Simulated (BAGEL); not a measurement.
# One shape, several levels: triplet GeH4S

Aim: a comparison of 3 runs (UHF/STO-3G, ROHF/6-31G*, UHF/6-31G*) of triplet GeH4S. 

The calculation is run with BAGEL 1.2.2.

17 further runs of the same task are left out: 2 that didn't finish, 15 set aside as unsound or not needed.

### 1 The system as given

GeH4S: 6 atoms, total charge 0, spin state triplet. As SMILES of the parent species, `[SH][GeH3]`. The coordinates come from a PBE0-D4/def2-TZVP relaxation. That shape belongs to the parent species and isn't relaxed for this state.

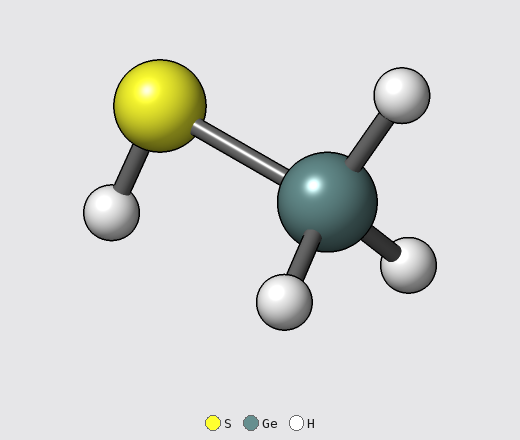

The structure, seen from a chosen angle (sulfur yellow, germanium teal, hydrogen white).

### 2 A single-point energy at UHF/STO-3G (density fitting with qzvpp-jkfit) (run 1)

File job.json:

```json
{ "bagel" : [

{
  "title" : "molecule",
  "basis" : "sto-3g",
  "df_basis" : "qzvpp-jkfit",
  "angstrom" : true,
  "geometry" : [
    { "atom" : "S", "xyz" : [    0.843400,   -1.117400,    1.012200 ] },
    { "atom" : "Ge", "xyz" : [   -0.180000,    0.501500,   -0.118600 ] },
    { "atom" : "H", "xyz" : [    0.574500,   -2.069200,    0.103800 ] },
    { "atom" : "H", "xyz" : [   -1.667600,    0.166300,   -0.305900 ] },
    { "atom" : "H", "xyz" : [    0.485600,    0.702400,   -1.488700 ] },
    { "atom" : "H", "xyz" : [   -0.013600,    1.752500,    0.751000 ] }
  ]
},
{ "title" : "uhf", "charge" : 0, "nopen" : 2 },
{ "title" : "print", "file" : "orbitals.molden", "orbitals" : true }

]}
```

On the command line:

```
BAGEL_NUM_THREADS=1 BAGEL job.json > job.out
```

Output:

```text
* using 1 threads per process

  ===============================================================
  ===============================================================

  *** Geometry ***

  { "atom" : "S", "xyz" : [      1.593795,     -2.111580,      1.912781 ] },
  { "atom" : "Ge", "xyz" : [     -0.340151,      0.947698,     -0.224122 ] },
  { "atom" : "H", "xyz" : [      1.085648,     -3.910221,      0.196154 ] },
  { "atom" : "H", "xyz" : [     -3.151307,      0.314261,     -0.578067 ] },
  { "atom" : "H", "xyz" : [      0.917651,      1.327344,     -2.813235 ] },
  { "atom" : "H", "xyz" : [     -0.025700,      3.311745,      1.419184 ] },

  Number of auxiliary basis functions:      466

  Since a DF basis is specified, we compute 2- and 3-index integrals:
    o Being stored without compression. Storage requirement is 0.004 GB

  Number of basis functions:       31
  Number of electrons      :       52

    * METHOD: MOLECULE                             0.16

  *** Open-shell HF ***

  === Nuclear Repulsion ===
   176.8637763218

      * DIIS with orbital gradients will be used.

  === UHF iteration (sto-3g) ===
      0      -2446.99975696          0.00945162           0.05
      1      -2447.02231433          0.00288365           0.05
      2      -2447.02591711          0.00122177           0.05
[... 12 lines of this table left out ...]
     15      -2447.02807766          0.00000001           0.05
    * SCF iteration converged.

    * S^2 (UHF) is 2.0099

    * Permanent dipole moment:
           (   -0.475177,     1.081321,    -0.379205) a.u.

    * METHOD: UHF                                  0.83

    * METHOD: PRINT                                0.00

  ===============================================================
```

Wall time 1.1 s (1 thread of Arm Neoverse V1, shared host).

### 3 A single-point energy at ROHF/6-31G(d) (density fitting with qzvpp-jkfit, spherical functions) (run 2)

File calc.json:

```json
{ "bagel" : [

{
  "title" : "molecule",
  "basis" : "6-31gs.json",
  "df_basis" : "qzvpp-jkfit",
  "angstrom" : true,
  "geometry" : [
    { "atom" : "S", "xyz" : [    0.843400,   -1.117400,    1.012200 ] },
    { "atom" : "Ge", "xyz" : [   -0.180000,    0.501500,   -0.118600 ] },
    { "atom" : "H", "xyz" : [    0.574500,   -2.069200,    0.103800 ] },
    { "atom" : "H", "xyz" : [   -1.667600,    0.166300,   -0.305900 ] },
    { "atom" : "H", "xyz" : [    0.485600,    0.702400,   -1.488700 ] },
    { "atom" : "H", "xyz" : [   -0.013600,    1.752500,    0.751000 ] }
  ]
},
{
  "title" : "rohf",
  "nopen" : 2
},
{
  "title" : "print",
  "file" : "orbitals.molden",
  "orbitals" : true
}

]}
```

The basis set 6-31G* is read from a file made from the Basis Set Exchange's data (not shown).

On the command line:

```
BAGEL_NUM_THREADS=1 BAGEL calc.json > calc.out
```

Output:

```text
* using 1 threads per process

  ===============================================================
  ===============================================================

  *** Geometry ***

  { "atom" : "S", "xyz" : [      1.593795,     -2.111580,      1.912781 ] },
  { "atom" : "Ge", "xyz" : [     -0.340151,      0.947698,     -0.224122 ] },
  { "atom" : "H", "xyz" : [      1.085648,     -3.910221,      0.196154 ] },
  { "atom" : "H", "xyz" : [     -3.151307,      0.314261,     -0.578067 ] },
  { "atom" : "H", "xyz" : [      0.917651,      1.327344,     -2.813235 ] },
  { "atom" : "H", "xyz" : [     -0.025700,      3.311745,      1.419184 ] },

  Number of auxiliary basis functions:      466

  Since a DF basis is specified, we compute 2- and 3-index integrals:
    o Being stored without compression. Storage requirement is 0.013 GB

  Number of basis functions:       58
  Number of electrons      :       52

    * METHOD: MOLECULE                             0.22

  *** Open-shell HF ***

  === Nuclear Repulsion ===
   176.8637763218

      * DIIS with orbital gradients will be used.

  === ROHF iteration (6-31gs.json) ===
      0      -2474.66347619          0.01565852           0.09
      1      -2474.70074477          0.00523637           0.09
      2      -2474.70792312          0.00226741           0.09
[... 19 lines of this table left out ...]
     22      -2474.71070488          0.00000001           0.09
    * SCF iteration converged.

    * S^2 (ROHF) is 2.0000

    * Permanent dipole moment:
           (   -0.570530,     1.260117,    -0.472193) a.u.

    * METHOD: ROHF                                 2.26

    * METHOD: PRINT                                0.01

  ===============================================================
```

It took 2.6 s on 1 thread of Arm Neoverse V1, shared host; peak memory 0.089 GiB.

### 4 The energy at UHF/6-31G(d) (density fitting with qzvpp-jkfit, spherical functions) (run 3)

job.json, as its differences from that of step 2:

```diff
@@ -4,3 +4,3 @@
   "title" : "molecule",
-  "basis" : "sto-3g",
+  "basis" : "6-31gs.json",
   "df_basis" : "qzvpp-jkfit",
@@ -16,4 +16,11 @@
 },
-{ "title" : "uhf", "charge" : 0, "nopen" : 2 },
-{ "title" : "print", "file" : "orbitals.molden", "orbitals" : true }
+{
+  "title" : "uhf",
+  "nopen" : 2
+},
+{
+  "title" : "print",
+  "file" : "orbitals.molden",
+  "orbitals" : true
+}
```

The basis set 6-31G* is read from a file made from the Basis Set Exchange's data (not shown).

On the command line:

```
BAGEL_NUM_THREADS=1 BAGEL job.json > job.out
```

Output:

```text
* using 1 threads per process

  ===============================================================
  ===============================================================

  *** Geometry ***

  { "atom" : "S", "xyz" : [      1.593795,     -2.111580,      1.912781 ] },
  { "atom" : "Ge", "xyz" : [     -0.340151,      0.947698,     -0.224122 ] },
  { "atom" : "H", "xyz" : [      1.085648,     -3.910221,      0.196154 ] },
  { "atom" : "H", "xyz" : [     -3.151307,      0.314261,     -0.578067 ] },
  { "atom" : "H", "xyz" : [      0.917651,      1.327344,     -2.813235 ] },
  { "atom" : "H", "xyz" : [     -0.025700,      3.311745,      1.419184 ] },

  Number of auxiliary basis functions:      466

  Since a DF basis is specified, we compute 2- and 3-index integrals:
    o Being stored without compression. Storage requirement is 0.013 GB

  Number of basis functions:       58
  Number of electrons      :       52

    * METHOD: MOLECULE                             0.21

  *** Open-shell HF ***

  === Nuclear Repulsion ===
   176.8637763218

      * DIIS with orbital gradients will be used.

  === UHF iteration (6-31gs.json) ===
      0      -2474.66347619          0.01565852           0.09
      1      -2474.70624456          0.00507466           0.09
      2      -2474.71369484          0.00215611           0.09
[... 22 lines of this table left out ...]
     25      -2474.71699843          0.00000001           0.09
    * SCF iteration converged.

    * S^2 (UHF) is 2.0174

    * Permanent dipole moment:
           (   -0.573883,     1.270346,    -0.473666) a.u.

    * METHOD: UHF                                  2.53

    * METHOD: PRINT                                0.01

  ===============================================================
```

Run time: 2.9 s. Hardware: 1 thread of Arm Neoverse V1, shared host; peak memory 0.089 GiB.

### 5 All runs side by side

```csv
run,level,energy (Eh),dipole moment (D),⟨S²⟩,wall time
1,UHF/STO-3G (density fitting with qzvpp-jkfit),-2447.028078,3.15,2.010,1.1 s
2,"ROHF/6-31G* (density fitting with qzvpp-jkfit, spherical functions)",-2474.710705,3.72,2.000,2.6 s
3,"UHF/6-31G* (density fitting with qzvpp-jkfit, spherical functions)",-2474.716998,3.74,2.017,2.9 s
```

### 6 Summary of results

| quantity | value |
| --- | --- |
| run 3: total energy | -2474.71700 Eh |
| run 3: dipole moment | 3.74 D |
| run 3: ⟨S²⟩ | 2.017 |

**Reading.** The dipole moment (its size) runs from 3.15 D (UHF/STO-3G) to 3.74 D (UHF/6-31G*). In run 1 the basis is minimal, so the values are rough. All runs together took 6.6 s, the longest 2.9 s.
